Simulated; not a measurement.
# Single-point calculation of Pt4Se8Cl (part 1 of 2)

Pt4Se8Cl (slab, 13 atoms in the cell), computed with DFT PBE+D3(BJ), scalar-relativistic, plane waves, PAW, PAW set soft_1, spin-polarised.

Figures and captions count atoms from 1; the log counts them from 0 in places.

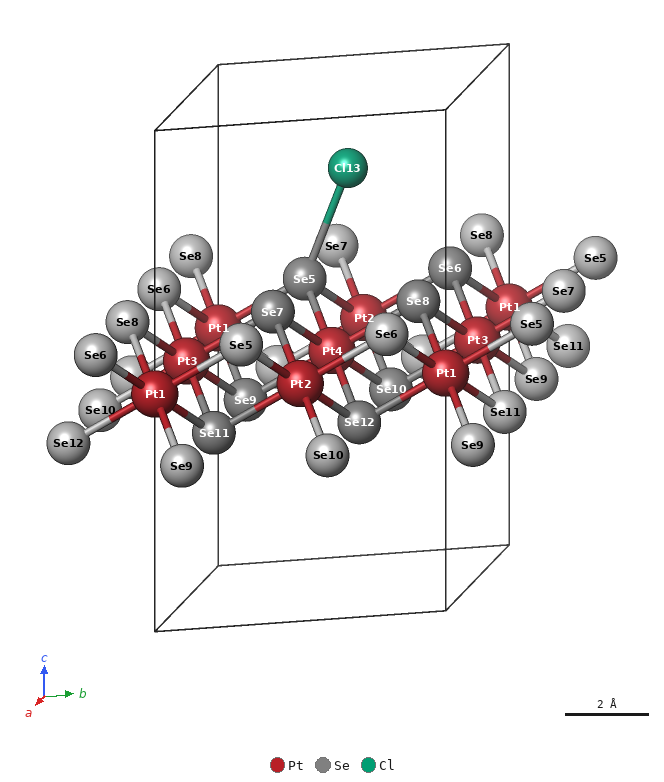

The structure (ball-and-stick view of the cell of the calculation, with the vacuum cut short, seen slightly off an axis; neighbours outside the cell are drawn fainter; atoms are numbered from 1 in the order of the input). An atom can appear more than once, as a periodic image. Near neighbours in the periodic cell (some may lie outside the picture): Pt has 6 Se at 2.52 Å; Se has 1 Cl at 3.00 Å and 3 Pt at 2.52 Å; Se has 3 Pt at 2.52 Å; Cl has 1 Se at 3.00 Å.

The input
```yaml
crystal:
  lattice:
    - [7.4125745544, 0.0, 0.0]
    - [-3.7062872772, 6.4194778716, 0.0]
    - [0.0, 0.0, 19.7499255616]
  atoms:
    - { symbol: Pt, position: [0.0, 0.0, 0.2696193849] }
    - { symbol: Pt, position: [0.0, 0.5, 0.2696193849] }
    - { symbol: Pt, position: [0.5, 0.0, 0.2696193849] }
    - { symbol: Pt, position: [0.5, 0.5, 0.2696193849] }
    - { symbol: Se, position: [0.1666666667, 0.3333333333, 0.3367063608] }
    - { symbol: Se, position: [0.1666666667, 0.8333333333, 0.3367063608] }
    - { symbol: Se, position: [0.6666666667, 0.3333333333, 0.3367063608] }
    - { symbol: Se, position: [0.6666666667, 0.8333333333, 0.3367063608] }
    - { symbol: Se, position: [0.3333333333, 0.1666666667, 0.2025324089] }
    - { symbol: Se, position: [0.3333333333, 0.6666666667, 0.2025324089] }
    - { symbol: Se, position: [0.8333333333, 0.1666666667, 0.2025324089] }
    - { symbol: Se, position: [0.8333333333, 0.6666666667, 0.2025324089] }
    - { symbol: Cl, position: [0.25, 0.5, 0.478479047], spin: 1.0 }
basis:
  ecutwfc: 420
kpoints:
  mp_grid: { grid: [6, 6, 1] }
hamiltonian:
  xc: pbe
  pseudopotentials: { kind: paw, paw: { folder: soft_1 } }
  dispersion: d3bj
scf:
  occupations: { method: gaussian, width: 0.05 }
output:
  forces: true
  eigenvalues: true
  populations: true
  write_density: true
  write_potential: true
  elf: true
  volumetric_format: npy
magnetization:
  spin_polarized: true
efield:
  axis: 3
  dipole_correction: true
  ramp_width: 0.04
```

Launch command:
```bash
dft run input.yaml --threads 4 --pin off --max-ram 12288MiB --backend cpu --events-out ev --progress --plain --runs-dir out
```

The program's output
```
Engine: dft, x86_64-unknown-linux-gnu
Pseudopotentials: kind: paw
Pseudopotential: Pt, paw, valence charge 18, recommended cutoff 420 eV (normal), [file]
Pseudopotential: Se, paw, valence charge 16, recommended cutoff 420 eV (normal), [file]
Pseudopotential: Cl, paw, valence charge 7, recommended cutoff 420 eV (normal), [file]
Functional definition: PBE
  parameter kappa = 0.804
  parameter beta = 0.06672455060314922
  exchange = pbe_x(kappa = kappa, mu = beta*pi^2/3)
  correlation = pbe_c(beta = beta)
Crystal: 13 atoms, lattice volume = 939.797 Å³
Basis set: ecut = 420 eV, 18487 PW (Γ), exchange–correlation on 100×100×270 points (8 copies of the dense FFT grid, shifted against one another)
Bands: 125, of which v1, the nominal top of the filled ones, is band 104 counted from 1 (103 counted from 0)
Symmetry: 2 space group operations
k-points: 13 of 36 (time reversal used)
Non-local potential: Pt, projectors of the file, l = 0: 3, l = 1: 2, l = 2: 2, l = 3: 1
Non-local potential: Se, projectors of the file, l = 0: 2, l = 1: 2, l = 2: 3, l = 3: 1
Non-local potential: Cl, projectors of the file, l = 0: 2, l = 1: 2, l = 2: 1
PAW form: soft (Blöchl's): semilocal exchange-correlation on the pseudo side does not see the compensation charge
PAW one-centre angular grid: Pt, 590 points (default); XC on 64 Gauss nodes
PAW one-centre angular grid: Se, 590 points (default); XC on 64 Gauss nodes
PAW one-centre angular grid: Cl, 110 points (default); XC on 64 Gauss nodes
Initial density: superposition of atomic densities (neutral atoms: chi_scale 0, normalization atom)
Starting moments: Σ|m| = 1 μB on 1 of 13 sites
Initial wavefunctions: pseudopotential atomic-orbital guess
Functional: x = pbe(κ = 0.804, μ = 0.2195149727645171), c = pbe(β = 0.06672455060314922)
SCF iter   1: F=—  HF=-94942.323983 eV  |F-HF|=—  |Δ(HF+E_count)|=         —  Δρ=2.31e-2 (↑2.11e-2 ↓2.31e-2)  dr2=2.50e1  dr2_m=2.03e-1  M=0.226 μB ∫|m|=0.259 μB  β_m=0.39  ethr=3.10e-3  p=-0.000 e·Å  D=-1.29e-5 V/Å  ΔV_dip=0.00 eV  dr2_dipole=8.91e-1  V_vac-E_F(+/−)=5.56/5.56 eV  ⟨swp⟩=7.0  Hψ=12702  notcnv=0  defer=7
Mixer restart at iter 1: flushing history
efield: sawtooth ramp at fractional position 0.8205 (placed from the atoms, in the widest stretch of the axis that holds none; the zero of the levels goes with the place), width 0.0400; the density the first Hamiltonian is built on has a dipole p = -0.000 e·Å; the dipole correction subtracts the counter field D = -1.29e-5 V/Å, which shifts the + side's vacuum level by +0.00 eV against the − side's; the planar-averaged density in the ramp window peaks in size at 8.8e-6 e/Å³
preconditioner: auto → LDOS  [metal: Δε(μ)=0.001 eV  Ē_g=9.289 eV  σ=0.050 eV  W_gap=0.01  n_scr=162 (ndim 8)  ℏωp=11.8 eV  f_vac=0.664  D(μ)=14.81/eV (n_scr^D=64)]
spin=Collinear: LDOS preconditioning applied to the charge; magnetization (m = ρ↑ − ρ↓) channel mixes plain (no charge-response kernel on spin).
SCF iter   2: F=—  HF=-94940.548315 eV  |F-HF|=—  |Δ(HF+E_count)|=    1.78e0  Δρ=1.52e-2 (↑1.39e-2 ↓1.52e-2)  dr2=1.26e1  dr2_m=7.41e-2  M=0.277 μB ∫|m|=0.301 μB  β_m=0.54  ethr=3.10e-3  p=-0.062 e·Å  D=-1.20e-2 V/Å  ΔV_dip=0.24 eV  dr2_dipole=6.01e-1  V_vac-E_F(+/−)=5.80/5.57 eV  ⟨swp⟩=2.0  Hψ=4172  notcnv=0  defer=338
density mixer auto → msr1: a metal under ldos (density of states about μ 0.91 of a free-electron gas's, 162 screened modes)
SCF iter   3: F=—  HF=-94939.031520 eV  |F-HF|=—  |Δ(HF+E_count)|=    1.52e0  Δρ=5.37e-3 (↑5.37e-3 ↓4.93e-3)  dr2=1.63e0  dr2_m=1.49e-2  M=0.646 μB ∫|m|=0.656 μB  β_m=0.66  ethr=3.10e-3  p=-0.257 e·Å  D=-4.96e-2 V/Å  ΔV_dip=0.98 eV  dr2_dipole=1.46e-1  V_vac-E_F(+/−)=6.45/5.47 eV  ⟨swp⟩=2.0  Hψ=4478  notcnv=0  defer=338
SCF iter   4: F=—  HF=-94938.886356 eV  |F-HF|=—  |Δ(HF+E_count)|=   1.45e-1  Δρ=2.91e-3 (↑2.91e-3 ↓2.69e-3)  dr2=1.62e-1  dr2_m=2.72e-2  M=0.987 μB ∫|m|=1.013 μB  β_m=0.79  ethr=7.89e-4  p=-0.411 e·Å  D=-7.91e-2 V/Å  ΔV_dip=1.56 eV  dr2_dipole=9.70e-3  V_vac-E_F(+/−)=7.03/5.46 eV  ⟨swp⟩=2.0  Hψ=3863  notcnv=0  defer=338
SCF iter   5: F=—  HF=-94938.898366 eV  |F-HF|=—  |Δ(HF+E_count)|=         —  Δρ=1.09e-3 (↑9.69e-4 ↓1.09e-3)  dr2=6.12e-2  dr2_m=1.52e-3  M=1.000 μB ∫|m|=1.056 μB  β_m=0.79  ethr=7.81e-5  p=-0.473 e·Å  D=-9.11e-2 V/Å  ΔV_dip=1.80 eV  dr2_dipole=9.16e-5  V_vac-E_F(+/−)=7.20/5.40 eV  ⟨swp⟩=2.4  Hψ=5490  notcnv=0  defer=338
SCF iter   6: F=—  HF=-94938.896612 eV  |F-HF|=—  |Δ(HF+E_count)|=   1.75e-3  Δρ=6.66e-4 (↑6.64e-4 ↓6.66e-4)  dr2=3.84e-2  dr2_m=8.79e-5  M=1.000 μB ∫|m|=1.060 μB  β_m=0.61  ethr=2.96e-5  p=-0.476 e·Å  D=-9.16e-2 V/Å  ΔV_dip=1.81 eV  dr2_dipole=1.67e-6  V_vac-E_F(+/−)=7.21/5.40 eV  ⟨swp⟩=2.2  Hψ=6063  notcnv=0  defer=338
SCF iter   7: F=—  HF=-94938.889707 eV  |F-HF|=—  |Δ(HF+E_count)|=   6.91e-3  Δρ=2.58e-4 (↑2.43e-4 ↓2.58e-4)  dr2=4.12e-3  dr2_m=4.85e-5  M=1.000 μB ∫|m|=1.061 μB  β_m=0.68  ethr=1.85e-5  p=-0.478 e·Å  D=-9.21e-2 V/Å  ΔV_dip=1.82 eV  dr2_dipole=2.31e-5  V_vac-E_F(+/−)=7.22/5.40 eV  ⟨swp⟩=2.0  Hψ=4490  notcnv=0  defer=338
SCF iter   8: F=—  HF=-94938.888861 eV  |F-HF|=—  |Δ(HF+E_count)|=   8.46e-4  Δρ=8.44e-5 (↑7.44e-5 ↓8.44e-5)  dr2=4.52e-4  dr2_m=1.99e-5  M=1.000 μB ∫|m|=1.061 μB  β_m=0.65  ethr=1.99e-6  p=-0.479 e·Å  D=-9.22e-2 V/Å  ΔV_dip=1.82 eV  dr2_dipole=1.08e-6  V_vac-E_F(+/−)=7.22/5.40 eV  ⟨swp⟩=2.0  Hψ=4288  notcnv=0  defer=338
SCF iter   9: F=—  HF=-94938.888787 eV  |F-HF|=—  |Δ(HF+E_count)|=   7.42e-5  Δρ=3.50e-5 (↑2.96e-5 ↓3.50e-5)  dr2=4.26e-5  dr2_m=4.48e-6  M=1.000 μB ∫|m|=1.062 μB  β_m=0.64  ethr=2.18e-7  p=-0.479 e·Å  D=-9.22e-2 V/Å  ΔV_dip=1.82 eV  dr2_dipole=1.59e-6  V_vac-E_F(+/−)=7.22/5.40 eV  ⟨swp⟩=2.1  Hψ=4428  notcnv=0  defer=338
SCF iter  10: F=—  HF=-94938.888784 eV  |F-HF|=—  |Δ(HF+E_count)|=   2.41e-6  Δρ=9.79e-6 (↑9.49e-6 ↓9.79e-6)  dr2=4.33e-6  dr2_m=4.66e-7  M=1.000 μB ∫|m|=1.062 μB  β_m=0.64  ethr=2.06e-8  p=-0.478 e·Å  D=-9.21e-2 V/Å  ΔV_dip=1.82 eV  dr2_dipole=4.68e-7  V_vac-E_F(+/−)=7.22/5.40 eV  ⟨swp⟩=2.1  Hψ=4481  notcnv=0  defer=338
SCF iter  11: F=—  HF=-94938.888784 eV  |F-HF|=—  |Δ(HF+E_count)|=   9.83e-8  Δρ=3.62e-6 (↑3.26e-6 ↓3.62e-6)  dr2=3.57e-7  dr2_m=5.39e-8  M=1.000 μB ∫|m|=1.062 μB  β_m=0.65  ethr=2.09e-9  p=-0.478 e·Å  D=-9.20e-2 V/Å  ΔV_dip=1.82 eV  dr2_dipole=2.62e-10  V_vac-E_F(+/−)=7.22/5.40 eV  ⟨swp⟩=2.3  Hψ=4450  notcnv=0  defer=338
SCF iter  12: F=—  HF=-94938.888785 eV  |F-HF|=—  |Δ(HF+E_count)|=   3.20e-7  Δρ=1.48e-6 (↑1.26e-6 ↓1.48e-6)  dr2=4.65e-8  dr2_m=9.58e-9  M=1.000 μB ∫|m|=1.062 μB  β_m=0.64  ethr=1.72e-10  p=-0.478 e·Å  D=-9.20e-2 V/Å  ΔV_dip=1.82 eV  dr2_dipole=1.48e-9  V_vac-E_F(+/−)=7.22/5.40 eV  ⟨swp⟩=3.0  Hψ=5084  notcnv=0  defer=338
SCF iter  13: F=—  HF=-94938.888785 eV  |F-HF|=—  |Δ(HF+E_count)|=   4.71e-8  Δρ=8.23e-7 (↑6.07e-7 ↓8.23e-7)  dr2=1.76e-8  dr2_m=2.41e-9  M=1.000 μB ∫|m|=1.062 μB  β_m=0.61  ethr=2.25e-11  p=-0.478 e·Å  D=-9.20e-2 V/Å  ΔV_dip=1.82 eV  dr2_dipole=1.06e-11  V_vac-E_F(+/−)=7.22/5.40 eV  ⟨swp⟩=2.5  Hψ=4754  notcnv=0  defer=338
SCF iter  14: F=—  HF=-94938.888785 eV  |F-HF|=—  |Δ(HF+E_count)|=   1.43e-8  Δρ=4.25e-7 (↑2.23e-7 ↓4.25e-7)  dr2=1.67e-9  dr2_m=6.94e-10  M=1.000 μB ∫|m|=1.062 μB  β_m=0.67  ethr=8.49e-12  p=-0.478 e·Å  D=-9.20e-2 V/Å  ΔV_dip=1.82 eV  dr2_dipole=2.34e-14  V_vac-E_F(+/−)=7.22/5.40 eV  ⟨swp⟩=20.2  Hψ=27047  notcnv=0
SCF iter  15: F=-94938.888785 eV  HF=-94938.888785 eV  |F-HF|=8.88e-10  |Δ(HF+E_count)|=   5.79e-9  Δρ=1.86e-7 (↑8.92e-8 ↓1.86e-7)  dr2=3.07e-10  dr2_m=1.37e-10  M=1.000 μB ∫|m|=1.062 μB  ethr=1.00e-12  p=-0.478 e·Å  D=-9.20e-2 V/Å  ΔV_dip=1.82 eV  dr2_dipole=1.93e-11  V_vac-E_F(+/−)=7.22/5.40 eV  ⟨swp⟩=10.9  Hψ=18184  notcnv=0
SCF 1 converged in 15 iterations: F = -94938.888785 eV  dr2 = 3.07e-10
  greatest PAW one-centre occupation: 1.000 electrons in one spin orbital (limit 2), on the Pt atom at site 0 (counted from 0), in its partial waves of l = 0
```

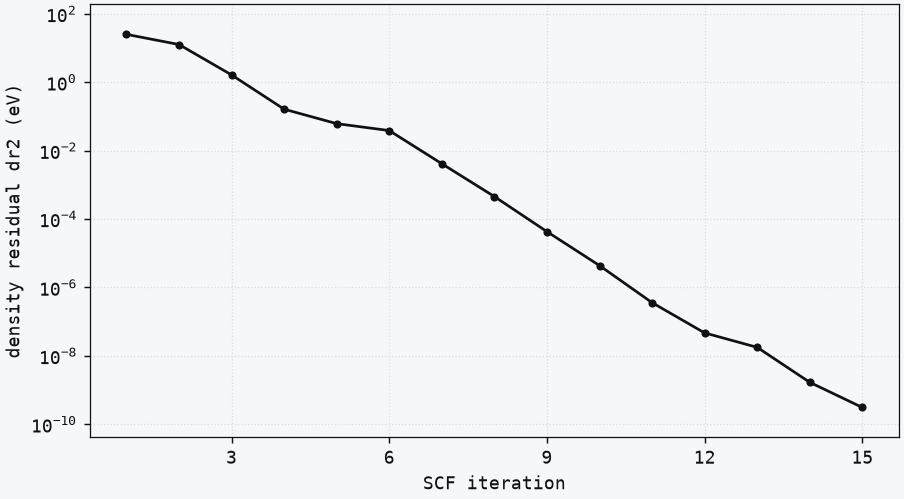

Convergence of the self-consistent field: density residual dr2 against the SCF iteration. The residual falls at every step.

```
WARN: The output density's exchange-correlation potential varies sharply where the density is thin. Do not read a vacuum level from v_tot or v_xc, or from such a field of the output density. On a cell that repeats whose density bears no net charge and no dipole along the vacuum's axis use v_es (v_loc + v_h of the components); under efield.dipole_correction with no amplitude use v_es + v_field, which holds any external_charges[].barrier, or the levels of the report's work_function block, which leave it out; under a non-zero efield.amplitude the vacuum is tilted and has no level; on a cell that repeats and bears such a dipole with no correction it is tilted too, and efield.dipole_correction with no amplitude gives each side of its ramp a level where efield: is served; in a cell that repeats whose density bears a net charge (total_charge, or a fill off its count) it is curved and has none; of a slab under crystal.periodic whose density bears no net charge use v_es, which has a level on each side, short of where the two are joined; of another it falls or rises all the way out and has none; of a slab beside external_charges read slab_vacuum_level instead, which it has where they leave it neutral. The grid or the basis barely resolves most such structure, and the values can differ between equally converged runs; as a rule a tighter scf.convergence.dr2_threshold does not remove it. Where the density itself ripples (under the LDA too) a higher basis.ecutwfc lessens it. The files hold the spikes' plane waves up to the density's cutoff. Files: v_tot_of_output_density and the like, and their columns of v_z.tsv (output.write_potential); v_xc_of_output_density and the like, and their columns of v_comp_z.tsv (output.write_potential_components). Measured: with its Gaussian average of σ = 0.25 Å subtracted twice, the exchange-correlation potential is over 0.1 eV at 532 of the grid points where the equally averaged density (valence and model cores) is under 1e-3 e/Å³, and 0.393 eV at the most among them, at an averaged density of 8.3e-4 e/Å³. The input density's (outcome.potential() and, of a run that writes arrays, v_tot and v_xc) is over 0.1 eV, so measured, at 499 points of its own thin density, 0.393 eV at the most. See output.write_potential in the manual, Limitations
SCF converged after 15 iterations
Magnetization: 0.9999 μB (104.0000 up, 103.0000 down)
Absolute magnetization: 1.0596 μB (∫|ρ↑−ρ↓|, with the PAW one-centre terms)
Spin contamination: 0.0040 ħ² per cell (⟨S²⟩ above its minimum at these occupations)
Per-site moments (μB) at R_I (Å): [(0.02661519018860368, 1.0381881338498908), (0.015424976399822652, 1.0381881338498908), (0.007371575219823171, 1.0381881338498908), (0.015424976399822645, 1.0381881338498908), (0.09135722495082811, 1.0381881338498908), (0.02733002750003404, 1.0381881338498908), (0.012521645659135681, 1.0381881338498908), (0.02733002750003408, 1.0381881338498908), (0.008814729587002867, 1.0381881342787762), (0.006031091502779013, 1.0381881342787762), (0.008814729587002901, 1.0381881342787762), (0.08139565880020186, 1.0381881342787762), (0.4685431148334441, 1.2364486255675946)]
Free energy (F): -94938.888785 eV
Harris-Foulkes:  -94938.888785 eV  (|F-HF|=8.88e-10)
Internal energy: -94938.888777 eV  (E = F + TS)
E sigma→0 (E₀):  -94938.888781 eV
Entropy (-TS):   -0.000008 eV (-0.001 meV/atom)
Fermi energy:    -1.384575 eV
Dipole field:    D = -0.092026 V/Å  (p = -0.477950 e·Å, saw-weighted, corrected)
Work function:   Φ+ = 7.2183 eV   Φ− = 5.4008 eV
Levels:          The Fermi level and band energies are counted from a zero that moves with the ramp; work functions are not
--- Per-component energies (eV) ---
  E_band       = -6627.235612
  E_kinetic    = 3414.567916
  E_local      = -187978.256219  (includes V_loc(G=0)·N_el)
  E_nonlocal   = -1985.942199
  E_hartree    = 92324.811414
  E_xc         = -1713.735157
  E_vxc        = -1919.696147  (∫ρ·V_xc dr)
  E_paw        = -55637.154781  (= ΣΔE_a)
  E_vpaw       = -2783.569192  (= ΣTr[D̂ρ^β])
  E_aug_tail   = 0.001687  (compensation charges beyond the density's cutoff)
  E_efield     = 0.021992  (sawtooth field / dipole correction)
  E_vefield    = -23.967907  (∫n·V_field dr)
  E_ewald      = 56640.556235
  E_disp       = -3.759666  (pairwise vdW)
  E_smearing   = -0.000008  (= −TS)
  E_closure    = 0.000000  (closes the sum)
  Σ components = -94938.888785   (vs F -94938.888785, Δ=0.00e0)
--- Forces (eV/Å), atoms counted from 1 ---
  atom   1  Pt     0.00000000    -0.23541129     0.13909304
  atom   2  Pt    -0.05462188     0.08614973     0.19168662
  atom   3  Pt     0.00000000    -0.01436960     0.07935895
  atom   4  Pt     0.05462188     0.08614973     0.19168662
  atom   5  Se     0.00000000     0.38513415     0.30191304
  atom   6  Se    -0.00444165    -0.05066131     0.03938201
  atom   7  Se     0.00000000     0.01808756     0.04031638
  atom   8  Se     0.00444165    -0.05066131     0.03938201
  atom   9  Se     0.01343029    -0.00160824    -0.03337971
  atom  10  Se     0.00000000     0.01500506    -0.03434890
  atom  11  Se    -0.01343029    -0.00160824    -0.03337971
  atom  12  Se     0.00000000    -0.05543460    -0.04269411
  atom  13  Cl     0.00000000    -0.18077524    -0.87899854
  max |Σ_I F_I| component: 1.77e-5 eV/Å
--- Band table (eV; the first three rows and the last of 26) ---
```

Run time: the PBE+D3(BJ) single point behind this (13 atoms in its input) took 2.2 min on 4 threads of Intel Xeon Platinum 8375C (Ice Lake), with a peak memory of 3.8 GiB. The host was shared, so the time is rough. The program was a development build.
